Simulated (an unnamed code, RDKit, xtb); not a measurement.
# C2H10GeOSi2: which of the isomers drawn lies lowest?, part 2 of 2

A sample of isomers of C2H10GeOSi2 is drawn. Aim: find which of them has the lowest free energy at 298.15 K, then its properties. The sample is small against all isomers, and the most stable one of this formula need not be in it.

xtb, the unnamed code and PySCF; isolated molecules. The steps go on from the part before.

## 10. c391a at MP2/def2-TZVPP

Input file input.yaml:

```yaml
crystal:
  periodic: [false, false, false]
  atoms:
    - {symbol: C, position_ang: [0.317345, -0.623828, 0.719667]}
    - {symbol: C, position_ang: [-0.842455, 0.065800, -0.031977]}
    - {symbol: Ge, position_ang: [-0.679547, 2.056261, -0.103288]}
    - {symbol: O, position_ang: [2.395718, 1.050652, -0.488819]}
    - {symbol: Si, position_ang: [1.584026, 2.478255, -0.814575]}
    - {symbol: Si, position_ang: [2.008694, -0.535283, -0.125585]}
    - {symbol: H, position_ang: [0.095375, -1.699049, 0.863509]}
    - {symbol: H, position_ang: [0.418862, -0.209395, 1.739750]}
    - {symbol: H, position_ang: [-1.811350, -0.167680, 0.439905]}
    - {symbol: H, position_ang: [-0.911150, -0.299987, -1.071209]}
    - {symbol: H, position_ang: [-1.757556, 2.639761, -1.046188]}
    - {symbol: H, position_ang: [-0.938720, 2.617389, 1.317066]}
    - {symbol: H, position_ang: [1.663810, 2.781100, -2.275629]}
    - {symbol: H, position_ang: [2.240481, 3.593314, -0.073102]}
    - {symbol: H, position_ang: [3.064534, -1.085447, 0.769683]}
    - {symbol: H, position_ang: [1.977890, -1.329205, -1.391537]}
basis:
  gaussian:
    orbitals: def2-TZVPP
magnetization:
  spin_polarized: false
correlation:
  method: mp2
  frozen_orbitals: {C: 1, Si: 5, H: 0, O: 1, Ge: 9}
```

The run is started by

```console
$ dft run input.yaml --threads 4 --pin off --max-ram 7830MiB --events-out events.jsonl --progress --plain --runs-dir runs
```

Standard output:

```text
Warning: RAYON_NUM_THREADS=4 ignored (pool sized by the plan → 4); use --threads N
Functional definition: HF
  name "HF"
  exchange = exact_x
  correlation = 0
2139 factors; integrals over basis functions are off by at most 1.1e-3 eV
mean field evaluation 1: about -76453.6731 eV, gradient 4.7e1 eV
mean field evaluation 2: about -76454.0144 eV, gradient 4.8e1 eV
mean field evaluation 4: about -76459.5060 eV, gradient 5.3e0 eV
mean field evaluation 8: about -76459.6130 eV, gradient 2.9e-1 eV
mean field -76459.61337097 eV, -2809.8389651959 hartree, gradient 5.0e-6 eV, S^2 0.000000; 0 other end points of the search recorded, 0 dependent functions left out
22 core orbitals not correlated: weight in the atoms' cores, before any rotation towards them, 1.000 or more for the frozen orbitals, at most 0.000 for the correlated occupied ones
reference -76459.61337097 eV, -2809.8389651959 hartree; 23, 23 occupied and 320, 320 virtual orbitals, 2139 factors
second order -29.47395565 eV of doubles, -0.00000000 eV of singles
Total energy: -76489.08732662 eV, -2810.9221130879 hartree
```

Wall time 13 s (4 threads of Arm Neoverse V1, shared host); peak memory 1.5 GiB.

## 11. c266b at CCSD(T)/def2-SVP

Input file input.yaml:

```yaml
crystal:
  periodic: [false, false, false]
  atoms:
    - {symbol: C, position_ang: [-1.042970, 1.544065, 0.555995]}
    - {symbol: C, position_ang: [-1.013024, 0.241026, 0.223286]}
    - {symbol: Ge, position_ang: [-2.533903, -0.908329, 0.704712]}
    - {symbol: O, position_ang: [1.573221, 0.747503, -0.945273]}
    - {symbol: Si, position_ang: [0.463123, -0.463120, -0.687770]}
    - {symbol: Si, position_ang: [3.031519, 1.287873, -1.524119]}
    - {symbol: H, position_ang: [-0.215043, 2.220158, 0.306505]}
    - {symbol: H, position_ang: [-1.886596, 2.002142, 1.088926]}
    - {symbol: H, position_ang: [-3.161636, -1.540009, -0.557468]}
    - {symbol: H, position_ang: [-3.586813, -0.044153, 1.429399]}
    - {symbol: H, position_ang: [-2.078351, -2.056209, 1.632633]}
    - {symbol: H, position_ang: [1.086814, -1.558446, 0.113916]}
    - {symbol: H, position_ang: [0.031736, -1.039187, -1.996691]}
    - {symbol: H, position_ang: [3.145219, 2.741886, -1.226572]}
    - {symbol: H, position_ang: [3.117697, 1.077877, -2.998889]}
    - {symbol: H, position_ang: [4.156065, 0.560265, -0.866360]}
basis:
  gaussian:
    orbitals: def2-SVP
correlation:
  method: ccsd_t
  frozen_orbitals: {C: 1, Si: 5, H: 0, O: 1, Ge: 9}
```

The run is started by

```console
$ dft run input.yaml --threads 4 --pin off --max-ram 7830MiB --events-out events.jsonl --progress --plain --runs-dir runs
```

Standard output, shortened:

```text
Warning: RAYON_NUM_THREADS=4 ignored (pool sized by the plan → 4); use --threads N
[... 2 set-up lines as earlier in the session ...]
[...]
1577 factors; integrals over basis functions are off by at most 1.3e-3 eV
[...]
mean field -76440.80912236 eV, -2809.1479218053 hartree, gradient 2.6e-6 eV, S^2 0.000000; 0 other end points of the search recorded, 0 dependent functions left out
22 core orbitals not correlated: weight in the atoms' cores, before any rotation towards them, 1.000 or more for the frozen orbitals, at most 0.000 for the correlated occupied ones
reference -76440.80912236 eV, -2809.1479218053 hartree; 23, 23 occupied and 115, 115 virtual orbitals, 1577 factors
second order -23.91705313 eV of doubles, -0.00000000 eV of singles
cycle   1  -24.77293874 eV  change   -8.6e-1 eV  update   1.3e-1
[...]
cycle   8  -25.78020542 eV  change   -4.0e-5 eV  update   5.0e-5
perturbative correction -0.77208656 eV, -0.0283736579 hartree
Total energy: -76467.36141435 eV, -2810.1237005381 hartree
```

Wall time 47 s (4 threads of Arm Neoverse V1, shared host); peak memory 1.5 GiB.

For c347b the log finds that unrestricted Hartree-Fock orbitals lie lower, a sign to watch the closed-shell reference there.

## 12. Free energies and the winner

Energies in kcal/mol from c391a; G adds the thermal terms to the CCSD(T)/def2-SVP + MP2/def2-TZVPP - MP2/def2-SVP energy. The columns left of the relaxed level are at the tight-binding geometries.

```tsv
label	SMILES	spin	GFN2-xTB	HF/STO-3G	r2SCAN-D4/def2-SVP	B3LYP/def2-SVP	HF/def2-SVP	MP2/def2-SVP	CCSD(T)/def2-SVP + MP2/def2-TZVPP - MP2/def2-SVP	G	share at equilibrium	T1
c391a	C1[CH2][GeH2][SiH2]O[SiH2]1	singlet	0.0	0.0	0.0	0.0	0.0	0.0	0.0	0.0	100.0 %	0.011
c266b	C=[C]([GeH3])[SiH2]O[SiH3]	singlet	27.5	58.0	32.0	26.1	20.5	27.6	27.0	20.0	< 0.1 %	0.011
c347b	C=C[SiH2][GeH2][O][SiH3]	singlet	37.2	61.7	41.9	36.9	34.3	40.9	40.5	33.6	< 0.1 %	0.012
```

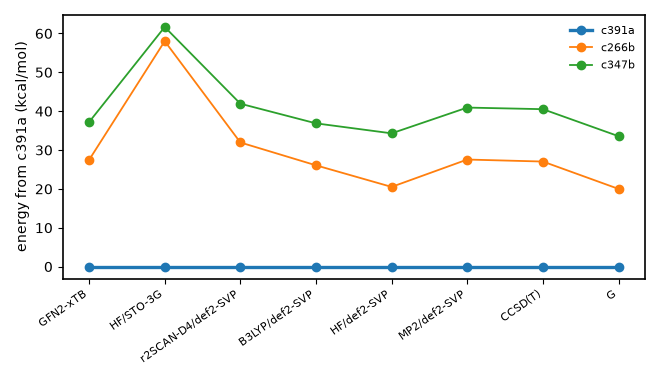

The finalists at each level, measured from c391a.

Lowest found: c391a, `C1[CH2][GeH2][SiH2]O[SiH2]1`, a singlet. Bond lengths: C1–C2 1.545 Å, C2–Ge3 1.998 Å, Ge3–Si5 2.410 Å, O4–Si5 1.674 Å, C1–Si6 1.893 Å, O4–Si6 1.672 Å, C1–H7 1.107 Å, C1–H8 1.106 Å, C2–H9 1.103 Å, C2–H10 1.104 Å, Ge3–H11 1.546 Å, Ge3–H12 1.549 Å, Si5–H13 1.494 Å, Si5–H14 1.491 Å, Si6–H15 1.490 Å, Si6–H16 1.495 Å. Some angles: C1–C2–Ge3 113.6°, C2–C1–Si6 115.6°, C2–Ge3–Si5 105.2°, Ge3–Si5–O4 104.4°, Si5–O4–Si6 137.6°, C1–Si6–O4 110.4°, C1–C2–H9 110.9°, C1–C2–H10 110.9°, Ge3–C2–H9 107.3°, Ge3–C2–H10 107.5°.

```xyz
16

C     0.3173   -0.6238    0.7197
C    -0.8425    0.0658   -0.0320
Ge   -0.6795    2.0563   -0.1033
O     2.3957    1.0507   -0.4888
Si    1.5840    2.4783   -0.8146
Si    2.0087   -0.5353   -0.1256
H     0.0954   -1.6990    0.8635
H     0.4189   -0.2094    1.7397
H    -1.8114   -0.1677    0.4399
H    -0.9112   -0.3000   -1.0712
H    -1.7576    2.6398   -1.0462
H    -0.9387    2.6174    1.3171
H     1.6638    2.7811   -2.2756
H     2.2405    3.5933   -0.0731
H     3.0645   -1.0854    0.7697
H     1.9779   -1.3292   -1.3915
```

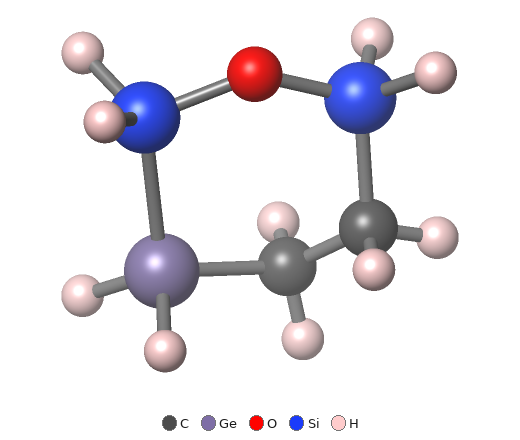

The lowest structure found, seen from a chosen angle (carbon dark grey, germanium purple, oxygen red, silicon blue, hydrogen pink).

## 13. What came out

This closing draws on all 2 parts.

| quantity | value |
| --- | --- |
| lowest structure found | C1[CH2][GeH2][SiH2]O[SiH2]1, singlet |
| next finalist | C=[C]([GeH3])[SiH2]O[SiH3], singlet, 20.0 kcal/mol higher in G |
| share at equilibrium, among the finalists | 100.0 % |
| funnel | 29 starts, 25 minima at GFN2-xTB, 6 screening runs, 3 relaxed, 3 ranked |

**Reading.** `C1[CH2][GeH2][SiH2]O[SiH2]1` comes out lowest. The margin of 20.0 kcal/mol over the next finalist is beyond the usual error of the last level; it says nothing of structures that weren't ranked. GFN2-xTB, HF/STO-3G, r2SCAN-D4/def2-SVP, B3LYP/def2-SVP, HF/def2-SVP and MP2/def2-SVP already put its bonding pattern lowest among the structures in one piece. 2 minima inside the window were never screened. Lowest found is not proven lowest: the search is finite, and each finalist counts with one conformer. Only 10 drawn patterns were tried, so whole families of isomers are missing, and the result ranks this sample alone. The lowest isomer need not be the one that is made and kept in a bottle, which depends on barriers.
